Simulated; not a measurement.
Run report: W4CS8, geometry relaxation (part 1 of 3)

System: W4CS8 (slab, 13 atoms in the cell).
Method: DFT PBE+D3(BJ), scalar-relativistic, plane waves, PAW, PAW set soft_1, spin-polarised.

The input holds or restrains some coordinates. Forces given for the steps count only the free coordinates. Figures and captions count atoms from 1; the log counts them from 0 in places.

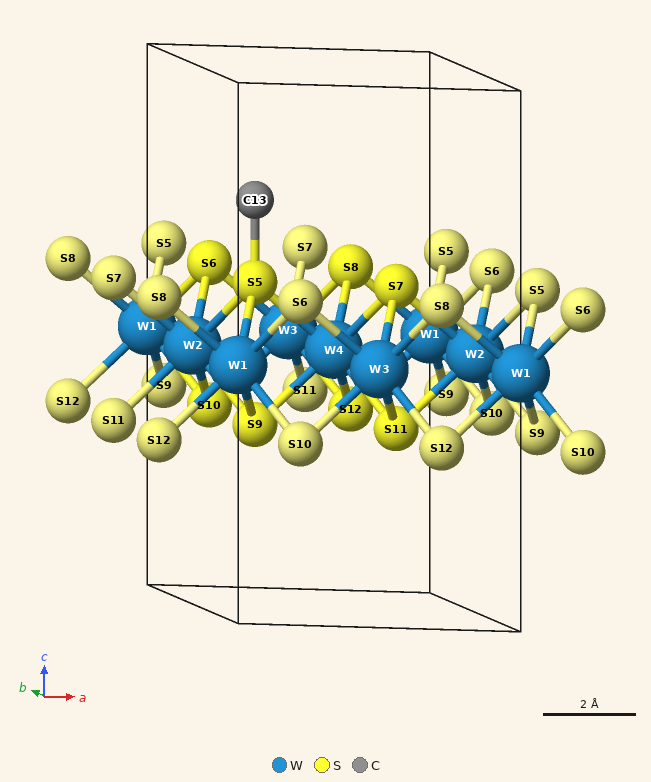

Figure 1. The input geometry (ball-and-stick view of the cell of the calculation, with the vacuum cut short, seen slightly off an axis; neighbours outside the cell are drawn fainter; atoms are numbered from 1 in the order of the input). An atom can appear more than once, as a periodic image.

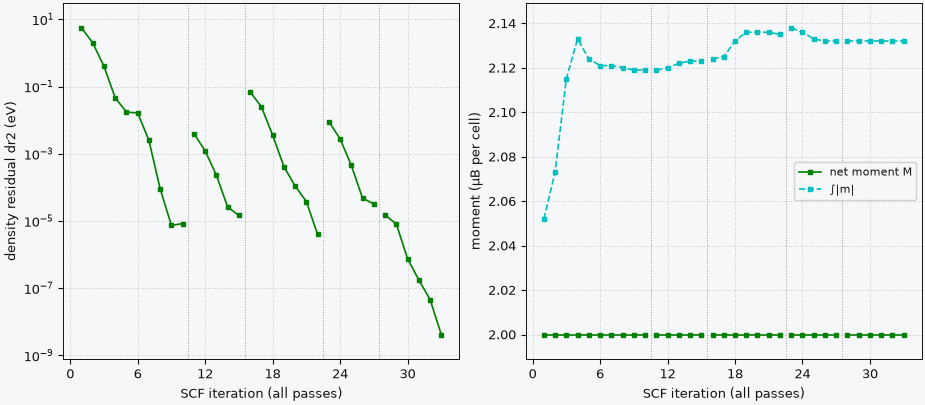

Figure 2. Convergence of the self-consistent field: density residual dr2 and magnetic moment against the SCF iteration. The dotted lines part the SCF passes of the relaxation: geometry steps, rejected trials and re-solves on a re-selected basis. The 5 passes take 5 to 10 iterations each, 33 in all. The net moment stays at 2.0 μB per cell.

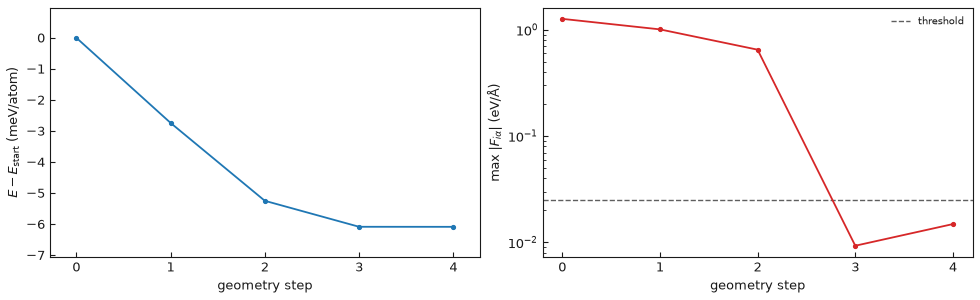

Figure 3. Progress of the restrained relaxation, step by step (the first geometry is step 0 here and step 1 in the log).

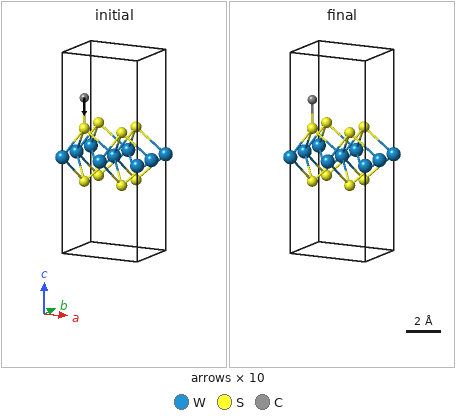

Figure 4. Before (left) and after (right) the restrained relaxation, at one scale (ball-and-stick view of the cell of the calculation, with the vacuum cut short, seen slightly off an axis). The black arrows give the displacements, magnified 10 times. After 4 geometry steps the energy has fallen by 6.1 meV per atom. The largest force component goes from 1.3 to 0.015 eV/Å. C13 moves most: 0.11 Å. S and W stay in place. The cell stays as it was. Among the contacts that change: S5–C13 1.820 → 1.711 Å. (Atoms are counted from 1 in the order of the input.)

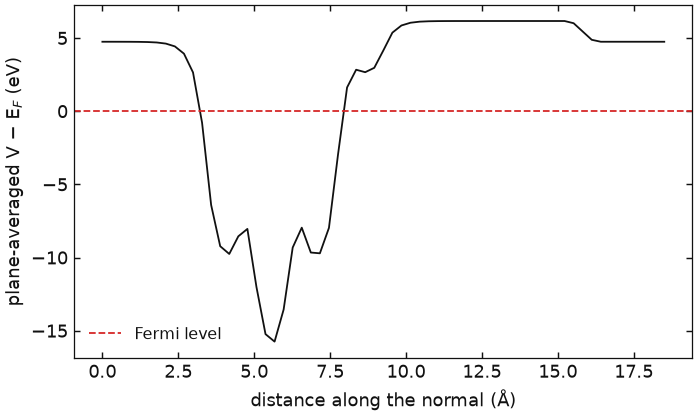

Figure 5. Plane average of the electrostatic potential energy of an electron across the cell, from the Fermi level. The vacuum level lies 6.16 eV above the Fermi level on the upper side and 4.74 eV on the lower.

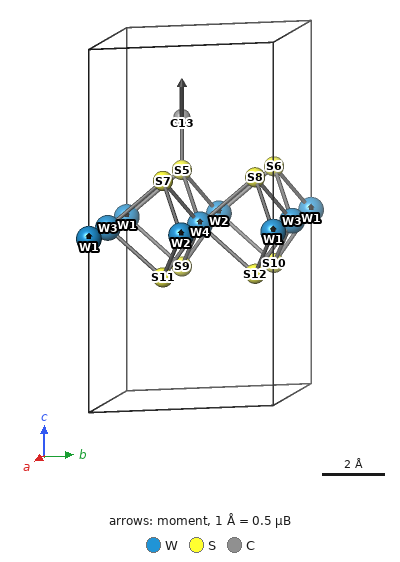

Figure 6. Magnetic moments of the sites as black arrows (ball-and-stick view of the cell of the calculation, with the vacuum cut short, seen slightly off an axis; atoms are numbered from 1 in the order of the input); small moments hardly show. The run is collinear, so the axis drawn is arbitrary. Site moments: C13 (0.65 μB); W1, W2, W4 (0.10 μB). They are counted near the atoms and needn't add up to the moment of the cell.

The input that produced these results follows, with the program's output.

## Input
```yaml
crystal:
  lattice:
    - [6.3191894861, 1.0e-10, 0.0]
    - [-3.1595947431, 5.4725786263, 0.0]
    - [0.0, 0.0, 18.6518815584]
  atoms:
    - { symbol: W, position: [0.0, 0.0, 0.2989478977] }
    - { symbol: W, position: [0.0, 0.5, 0.2989478977] }
    - { symbol: W, position: [0.5, 0.0, 0.2989478977] }
    - { symbol: W, position: [0.5, 0.5, 0.2989478977] }
    - { symbol: S, position: [0.1666666667, 0.3333333333, 0.3834402195] }
    - { symbol: S, position: [0.1666666667, 0.8333333333, 0.3834402195] }
    - { symbol: S, position: [0.6666666667, 0.3333333333, 0.3834402195] }
    - { symbol: S, position: [0.6666666667, 0.8333333333, 0.3834402195] }
    - { symbol: S, position: [0.1666666667, 0.3333333333, 0.2144555758] }
    - { symbol: S, position: [0.1666666667, 0.8333333333, 0.2144555758] }
    - { symbol: S, position: [0.6666666667, 0.3333333333, 0.2144555758] }
    - { symbol: S, position: [0.6666666667, 0.8333333333, 0.2144555758] }
    - { symbol: C, position: [0.1666666667, 0.3333333333, 0.4810175065], spin: 2.0 }
basis:
  ecutwfc: 420
kpoints:
  mp_grid: { grid: [6, 6, 1] }
hamiltonian:
  xc: pbe
  pseudopotentials: { kind: paw, paw: { folder: soft_1 } }
  dispersion: d3bj
scf:
  occupations: { method: gaussian, width: 0.05 }
output:
  forces: true
  eigenvalues: true
  populations: true
magnetization:
  spin_polarized: true
relax:
  adjacent_minimum: "off"
  f_tol: 0.025
  max_steps: 16
  constraints:
    - { sites: [0, 1, 2, 3, 4, 5, 6, 7, 8, 9, 10, 11] }
    - { sites: [12], fix: xy }
efield:
  axis: 3
  dipole_correction: true
  ramp_width: 0.04
```

Launched with:
```bash
dft run input.yaml --threads 4 --pin off --max-ram 12288MiB --backend cpu --events-out ev --progress --plain --runs-dir out
```

## Log
```
Engine: dft, x86_64-unknown-linux-gnu
Pseudopotentials: kind: paw
Pseudopotential: W, paw, valence charge 14, recommended cutoff 420 eV (normal), [file]
Pseudopotential: S, paw, valence charge 6, recommended cutoff 420 eV (normal), [file]
Pseudopotential: C, paw, valence charge 4, recommended cutoff 420 eV (normal), [file]
Functional definition: PBE
  parameter kappa = 0.804
  parameter beta = 0.06672455060314922
  exchange = pbe_x(kappa = kappa, mu = beta*pi^2/3)
  correlation = pbe_c(beta = beta)
Crystal: 13 atoms, lattice volume = 645.024 Å³
Basis set: ecut = 420 eV, 12639 PW (Γ), exchange–correlation on 90×90×250 points (8 copies of the dense FFT grid, shifted against one another)
Bands: 68, of which v1, the nominal top of the filled ones, is band 54 counted from 1 (53 counted from 0)
Symmetry: 6 space group operations
k-points: 7 of 36 (time reversal used)
Non-local potential: W, projectors of the file, l = 0: 3, l = 1: 2, l = 2: 2, l = 3: 1
Non-local potential: S, projectors of the file, l = 0: 2, l = 1: 2, l = 2: 1
Non-local potential: C, projectors of the file, l = 0: 2, l = 1: 2, l = 2: 1
PAW form: soft (Blöchl's): semilocal exchange-correlation on the pseudo side does not see the compensation charge
PAW one-centre angular grid: W, 590 points (default); XC on 64 Gauss nodes
PAW one-centre angular grid: S, 110 points (default); XC on 64 Gauss nodes
PAW one-centre angular grid: C, 110 points (default); XC on 64 Gauss nodes
Initial density: superposition of atomic densities (neutral atoms: chi_scale 0, normalization atom)
Starting moments: Σ|m| = 2 μB on 1 of 13 sites
Initial wavefunctions: pseudopotential atomic-orbital guess
Functional: x = pbe(κ = 0.804, μ = 0.2195149727645171), c = pbe(β = 0.06672455060314922)
SCF iter   1: F=—  HF=-49019.731923 eV  |F-HF|=—  |Δ(HF+E_count)|=         —  Δρ=1.54e-2 (↑1.42e-2 ↓1.54e-2)  dr2=5.65e0  dr2_m=1.23e-1  M=2.000 μB ∫|m|=2.052 μB  β_m=1.00  ethr=3.10e-3  p=0.000 e·Å  D=6.46e-8 V/Å  ΔV_dip=-0.00 eV  dr2_dipole=6.11e-2  V_vac-E_F(+/−)=5.67/5.67 eV  ⟨swp⟩=9.6  Hψ=5245  notcnv=0
Mixer restart at iter 1: flushing history
efield: sawtooth ramp at fractional position 0.8277 (placed from the atoms, in the widest stretch of the axis that holds none; the zero of the levels goes with the place), width 0.0400; the density the first Hamiltonian is built on has a dipole p = 0.000 e·Å; the dipole correction subtracts the counter field D = 6.46e-8 V/Å, which shifts the + side's vacuum level by -0.00 eV against the − side's; the planar-averaged density in the ramp window peaks in size at 4.0e-7 e/Å³
preconditioner: auto → Resta (q_TF=auto, 2.026 Å⁻¹)  ε∞=3.1  [insulator: Δε(μ)=0.861 eV  Ē_g=8.721 eV  σ=0.050 eV  W_gap=1.00  n_scr=84 (ndim 8)  ℏωp=12.7 eV  f_vac=0.607  D(μ)=0.00/eV (n_scr^D=0)  ε∞_Penn≈3.1  vacuum switching on, ρ_ref=5.5e-3 e/Å³]
spin=Collinear: Resta preconditioning applied to the charge; magnetization (m = ρ↑ − ρ↓) channel mixes plain (no charge-response kernel on spin).
SCF iter   2: F=—  HF=-49019.224198 eV  |F-HF|=—  |Δ(HF+E_count)|=   5.08e-1  Δρ=9.00e-3 (↑8.38e-3 ↓9.00e-3)  dr2=2.02e0  dr2_m=1.08e-2  M=2.000 μB ∫|m|=2.073 μB  β_m=1.00  ethr=3.10e-3  p=-0.087 e·Å  D=-2.43e-2 V/Å  ΔV_dip=0.45 eV  dr2_dipole=1.69e-2  V_vac-E_F(+/−)=5.94/5.48 eV  ⟨swp⟩=2.6  Hψ=1639  notcnv=0  defer=93  κ⁻¹=1.0e0(r=1)
SCF iter   3: F=—  HF=-49018.917658 eV  |F-HF|=—  |Δ(HF+E_count)|=   3.07e-1  Δρ=4.35e-3 (↑4.35e-3 ↓4.30e-3)  dr2=4.05e-1  dr2_m=5.67e-4  M=2.000 μB ∫|m|=2.115 μB  β_m=0.30  ethr=1.87e-3  p=-0.167 e·Å  D=-4.68e-2 V/Å  ΔV_dip=0.87 eV  dr2_dipole=4.82e-3  V_vac-E_F(+/−)=6.01/5.14 eV  ⟨swp⟩=2.6  Hψ=1539  notcnv=0  defer=93
density mixer auto → msr1: gapped (density of states about μ 0.23 of a free-electron gas's, 84 screened modes)
SCF iter   4: F=—  HF=-49018.842636 eV  |F-HF|=—  |Δ(HF+E_count)|=   7.50e-2  Δρ=1.89e-3 (↑1.72e-3 ↓1.89e-3)  dr2=4.66e-2  dr2_m=3.20e-3  M=2.000 μB ∫|m|=2.133 μB  β_m=0.56  ethr=3.75e-4  p=-0.232 e·Å  D=-6.50e-2 V/Å  ΔV_dip=1.21 eV  dr2_dipole=2.00e-5  V_vac-E_F(+/−)=6.04/4.83 eV  ⟨swp⟩=3.5  Hψ=1957  notcnv=0  defer=93
SCF iter   5: F=—  HF=-49018.849511 eV  |F-HF|=—  |Δ(HF+E_count)|=         —  Δρ=5.68e-4 (↑5.15e-4 ↓5.68e-4)  dr2=1.75e-2  dr2_m=8.81e-4  M=2.000 μB ∫|m|=2.124 μB  β_m=0.56  ethr=4.31e-5  p=-0.233 e·Å  D=-6.55e-2 V/Å  ΔV_dip=1.22 eV  dr2_dipole=5.16e-3  V_vac-E_F(+/−)=6.00/4.78 eV  ⟨swp⟩=2.0  Hψ=1551  notcnv=0  defer=95
SCF iter   6: F=—  HF=-49018.850916 eV  |F-HF|=—  |Δ(HF+E_count)|=   1.40e-3  Δρ=3.68e-4 (↑3.19e-4 ↓3.68e-4)  dr2=1.65e-2  dr2_m=1.72e-4  M=2.000 μB ∫|m|=2.121 μB  β_m=0.44  ethr=1.62e-5  p=-0.268 e·Å  D=-7.52e-2 V/Å  ΔV_dip=1.40 eV  dr2_dipole=4.71e-3  V_vac-E_F(+/−)=6.04/4.63 eV  ⟨swp⟩=2.1  Hψ=1329  notcnv=0  defer=95
SCF iter   7: F=—  HF=-49018.849562 eV  |F-HF|=—  |Δ(HF+E_count)|=   1.35e-3  Δρ=2.05e-4 (↑1.83e-4 ↓2.05e-4)  dr2=2.51e-3  dr2_m=1.20e-4  M=2.000 μB ∫|m|=2.121 μB  β_m=0.72  ethr=1.53e-5  p=-0.258 e·Å  D=-7.25e-2 V/Å  ΔV_dip=1.35 eV  dr2_dipole=6.23e-4  V_vac-E_F(+/−)=6.02/4.66 eV  ⟨swp⟩=1.6  Hψ=1032  notcnv=0  defer=95
SCF iter   8: F=—  HF=-49018.849450 eV  |F-HF|=—  |Δ(HF+E_count)|=   1.12e-4  Δρ=6.27e-5 (↑3.71e-5 ↓6.27e-5)  dr2=9.15e-5  dr2_m=6.61e-6  M=2.000 μB ∫|m|=2.120 μB  β_m=0.62  ethr=2.32e-6  p=-0.256 e·Å  D=-7.18e-2 V/Å  ΔV_dip=1.34 eV  dr2_dipole=1.31e-5  V_vac-E_F(+/−)=6.01/4.67 eV  ⟨swp⟩=2.0  Hψ=1389  notcnv=0  defer=95
SCF iter   9: F=—  HF=-49018.849482 eV  |F-HF|=—  |Δ(HF+E_count)|=   3.14e-5  Δρ=1.72e-5 (↑1.46e-5 ↓1.72e-5)  dr2=7.42e-6  dr2_m=7.58e-7  M=2.000 μB ∫|m|=2.119 μB  β_m=0.81  ethr=8.47e-8  p=-0.255 e·Å  D=-7.16e-2 V/Å  ΔV_dip=1.34 eV  dr2_dipole=1.10e-6  V_vac-E_F(+/−)=6.00/4.67 eV  ⟨swp⟩=3.1  Hψ=1631  notcnv=0  defer=95
SCF iter  10: F=-49018.849475 eV  HF=-49018.849483 eV  |F-HF|=7.77e-6  |Δ(HF+E_count)|=   1.18e-6  Δρ=1.16e-5 (↑1.16e-5 ↓9.94e-6)  dr2=8.43e-6  dr2_m=5.23e-8  M=2.000 μB ∫|m|=2.119 μB  ethr=6.87e-9  p=-0.256 e·Å  D=-7.17e-2 V/Å  ΔV_dip=1.34 eV  dr2_dipole=4.94e-8  V_vac-E_F(+/−)=6.00/4.66 eV  ⟨swp⟩=14.6  Hψ=5471  notcnv=0
SCF 1 converged in 10 iterations: F = -49018.849475 eV  dr2 = 8.43e-6
  greatest PAW one-centre occupation: 0.999 electrons in one spin orbital (limit 2), on the W atom at site 2 (counted from 0), in its partial waves of l = 0
relax step   1: F+E_penalty+E_count = -49018.84947521 eV  Δ(F+E_penalty+E_count) = +0.000e0 eV  max|allowed force component| = 1.268e0 eV/Å  Δτ_max = 0.0000 Å  (10 SCF iters, dr2 threshold 1.56e-5 eV, accepted)
Initial density: handed on by an earlier stage of this run
Starting moments: Σ|m| = 2 μB on 1 of 13 sites; this step starts from the density that it was given
Initial wavefunctions: those handed on with the density
iter 1 solved again at ethr=3.95e-6 eV; its pass at ethr=3.10e-3 eV (dr2=4.27e-3 eV) is discarded
```

Time and hardware: the PBE+D3(BJ) relaxation behind this (13 atoms in its input) took 70 s on 4 threads of Intel Xeon Platinum 8259CL (Skylake/Cascade Lake), with a peak memory of 1.6 GiB. The host was shared, and the program was a development build.
